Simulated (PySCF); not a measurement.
## C₄H₁₂O₂Si: one change and its effect

System: C₄H₁₂O₂Si.
Method of run A: GIAO PBE0/STO-3G NMR shielding, non-relativistic, gas phase (PySCF 2.14.0).

The geometry comes from this level: PBE0-D3(BJ)/def2-SVP. Text and figures count atoms from 1; the logs count them from 0 in places.

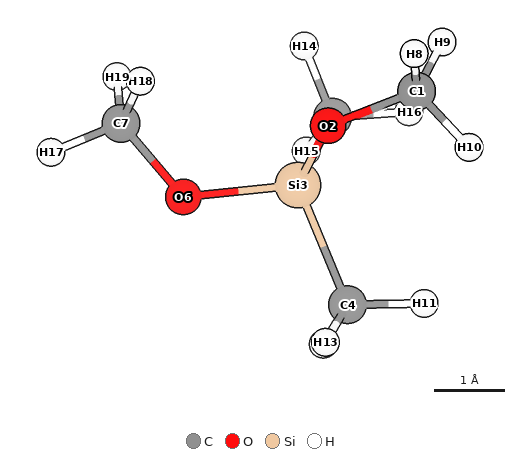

The input geometry (ball-and-stick view, seen at a tilt; atoms are numbered from 1 in the order of the input). Bond lengths as drawn: C–H 1.10 to 1.11 Å, C–O 1.39 to 1.40 Å, C–Si 1.86 to 1.87 Å and O–Si 1.66 to 1.67 Å.

## The input, run A
```
{"job": {"kind": "nmr", "xc": "PBE0", "basis": "STO-3G", "pop": true}, "charge": 0, "multiplicity": 1}
C     -1.720762    -1.269631     1.143441
O     -0.472903    -0.650031     1.092561
Si     0.049416     0.416247    -0.083073
C     -0.807036     2.061292     0.051859
C     -0.167663    -0.368216    -1.767646
O      1.650396     0.687306     0.252735
C      2.603124    -0.320352     0.438981
H     -1.756863    -1.936807     2.019139
H     -1.924397    -1.884903     0.246388
H     -2.548343    -0.542003     1.246477
H     -1.890310     1.968974    -0.122969
H     -0.404162     2.769967    -0.688229
H     -0.653195     2.489359     1.053874
H      0.320818    -1.354335    -1.812229
H      0.276033     0.266903    -2.550285
H     -1.231380    -0.510115    -2.017101
H      3.539271     0.136072     0.796430
H      2.272997    -1.063038     1.186056
H      2.828791    -0.857218    -0.501706
```

The first line tells a small driver script what to run in PySCF; the rest is the geometry in Å.

Hardware: 1 CPU thread, shared host.

## Output (run A)
```
coarse grid: 15584 points
cycle   1  E = -591.7523771987  dE =  6.027e-01  |g| = 7.248e-01  |ddm| = 5.103e+00
cycle   2  E = -591.7458081948  dE =  6.569e-03  |g| = 7.940e-01  |ddm| = 2.195e+00
cycle   3  E = -591.9338578506  dE = -1.880e-01  |g| = 6.900e-02  |ddm| = 1.168e+00
cycle   4  E = -591.9351788443  dE = -1.321e-03  |g| = 2.196e-02  |ddm| = 1.219e-01
cycle   5  E = -591.9353280375  dE = -1.492e-04  |g| = 1.796e-03  |ddm| = 3.267e-02
cycle   6  E = -591.9353290747  dE = -1.037e-06  |g| = 4.449e-04  |ddm| = 3.112e-03
final grid: 143640 points
cycle   7  E = -591.8833733200  dE = -5.168e-06  |g| = 6.307e-03  |ddm| = 1.845e-02
cycle   8  E = -591.8833730754  dE =  2.446e-07  |g| = 6.356e-03  |ddm| = 1.664e-02
cycle   9  E = -591.8833851158  dE = -1.204e-05  |g| = 3.047e-04  |ddm| = 8.716e-03
cycle  10  E = -591.8833851473  dE = -3.151e-08  |g| = 1.610e-05  |ddm| = 4.757e-04
cycle  11  E = -591.8833851474  dE = -6.730e-11  |g| = 1.033e-05  |ddm| = 4.118e-05
converged SCF energy = -591.8833851474

GIAO shielding tensors (ppm)
atom      isotropic    diamagn.    paramagn.     s11        s22        s33       span
  0 C      188.711     246.290     -57.579    165.877    168.694    231.562     65.685
  1 O      427.540     382.742      44.798    333.726    443.440    505.453    171.727
  2 Si     509.830     870.517    -360.686    479.553    503.542    546.396     66.843
  3 C      238.231     247.824      -9.594    231.959    239.983    242.751     10.792
  4 C      238.634     249.343     -10.708    231.869    241.140    242.895     11.026
  5 O      426.108     378.670      47.438    341.335    445.815    491.173    149.838
  6 C      188.390     245.938     -57.548    164.892    169.610    230.668     65.775
  7 H       30.647      29.659       0.988     26.206     27.165     38.571     12.365
  8 H       31.332      32.265      -0.933     26.355     30.248     37.394     11.038
  9 H       31.311      31.489      -0.178     26.602     29.412     37.918     11.317
 10 H       32.545      31.546       0.999     26.761     30.135     40.741     13.980
 11 H       32.367      30.658       1.709     26.621     29.312     41.169     14.549
 12 H       32.257      30.771       1.486     26.376     29.015     41.379     15.003
 13 H       32.627      32.813      -0.186     27.132     29.930     40.819     13.687
 14 H       32.720      31.613       1.107     27.373     29.122     41.665     14.292
 15 H       32.738      32.527       0.211     27.221     30.281     40.713     13.492
 16 H       30.563      28.663       1.901     26.087     26.976     38.627     12.540
 17 H       30.855      31.850      -0.996     25.245     30.265     37.055     11.810
 18 H       31.098      31.312      -0.215     26.415     29.453     37.425     11.010
```

Run B used a changed input.

## The two runs side by side

```tsv
quantity	run A	run B
outcome	converged	converged
total energy (hartree)	−591.883385	−599.030502
HOMO (eV)	−3.82	−7.39
LUMO (eV)	7.16	1.97
dipole moment (D)	1.28	2.43
shielding of C1 (ppm)	188.7	151.4
shielding of O2 (ppm)	427.5	323.1
shielding of Si3 (ppm)	509.8	416.4
shielding of C4 (ppm)	238.2	201.3
shielding of C5 (ppm)	238.6	204.0
shielding of O6 (ppm)	426.1	317.8
shielding of C7 (ppm)	188.4	151.6
SCF iterations	11	12
basis functions	51	91
wall time (shared host)	6.8 s	16 s
```

Which change of the input explains these differences?

The change (lines with − go, lines with + come):
```diff
-"basis": "STO-3G"
+"basis": "6-31G"
```

The total energy of run B is 4484.9 kcal/mol lower, which measures the change of settings and not a stability. The HOMO goes from −3.82 to −7.39 eV. The LUMO goes from 7.16 to 1.97 eV. The dipole moment goes from 1.28 to 2.43 D. Of all shieldings, the largest change is that of O6, by −108.3 ppm. The SCF takes 12 iterations against 11. The basis functions go from 51 to 91.

## Output (run B)
```
coarse grid: 15584 points
cycle   1  E = -598.9318434726  dE =  7.108e-01  |g| = 8.958e-01  |ddm| = 3.731e+00
cycle   2  E = -598.7482074351  dE =  1.836e-01  |g| = 1.331e+00  |ddm| = 2.304e+00
cycle   3  E = -599.0974522373  dE = -3.492e-01  |g| = 1.238e-01  |ddm| = 1.503e+00
cycle   4  E = -599.1009545657  dE = -3.502e-03  |g| = 3.056e-02  |ddm| = 1.330e-01
cycle   5  E = -599.1011924202  dE = -2.379e-04  |g| = 3.412e-03  |ddm| = 2.843e-02
cycle   6  E = -599.1011956864  dE = -3.266e-06  |g| = 1.199e-03  |ddm| = 6.078e-03
final grid: 143640 points
cycle   7  E = -599.0304771658  dE = -4.230e-06  |g| = 1.063e-02  |ddm| = 1.838e-02
cycle   8  E = -599.0304555454  dE =  2.162e-05  |g| = 1.496e-02  |ddm| = 2.009e-02
cycle   9  E = -599.0305019656  dE = -4.642e-05  |g| = 1.404e-03  |ddm| = 1.262e-02
cycle  10  E = -599.0305024174  dE = -4.517e-07  |g| = 5.625e-05  |ddm| = 1.415e-03
cycle  11  E = -599.0305024180  dE = -6.544e-10  |g| = 4.418e-05  |ddm| = 1.433e-04
cycle  12  E = -599.0305024184  dE = -3.940e-10  |g| = 1.682e-05  |ddm| = 5.452e-05
converged SCF energy = -599.0305024184

GIAO shielding tensors (ppm)
atom      isotropic    diamagn.    paramagn.     s11        s22        s33       span
  0 C      151.367     239.962     -88.595    126.656    130.546    196.897     70.241
  1 O      323.146     403.460     -80.314    274.104    329.084    366.251     92.147
  2 Si     416.363     879.426    -463.063    388.241    428.879    431.968     43.727
  3 C      201.282     256.212     -54.931    195.157    197.365    211.323     16.167
  4 C      204.002     257.008     -53.006    197.260    204.334    210.413     13.153
  5 O      317.822     401.746     -83.924    262.841    333.920    356.706     93.864
  6 C      151.648     240.727     -89.079    126.340    131.448    197.155     70.816
  7 H       28.579      28.330       0.248     23.797     26.066     35.873     12.076
  8 H       29.272      28.693       0.580     24.173     27.899     35.745     11.572
  9 H       29.188      28.621       0.567     24.185     27.267     36.113     11.928
 10 H       32.647      31.454       1.192     27.701     30.805     39.434     11.733
 11 H       32.408      31.012       1.396     27.562     29.979     39.682     12.120
 12 H       32.304      31.062       1.242     27.321     29.275     40.315     12.994
 13 H       32.428      31.830       0.598     27.624     29.962     39.696     12.072
 14 H       32.715      31.345       1.370     28.313     29.629     40.202     11.889
 15 H       32.562      31.702       0.860     27.889     30.703     39.094     11.204
 16 H       28.715      28.674       0.041     23.786     26.193     36.166     12.380
 17 H       28.641      28.198       0.443     23.079     27.448     35.396     12.317
 18 H       29.170      28.667       0.503     24.066     27.395     36.050     11.983
```
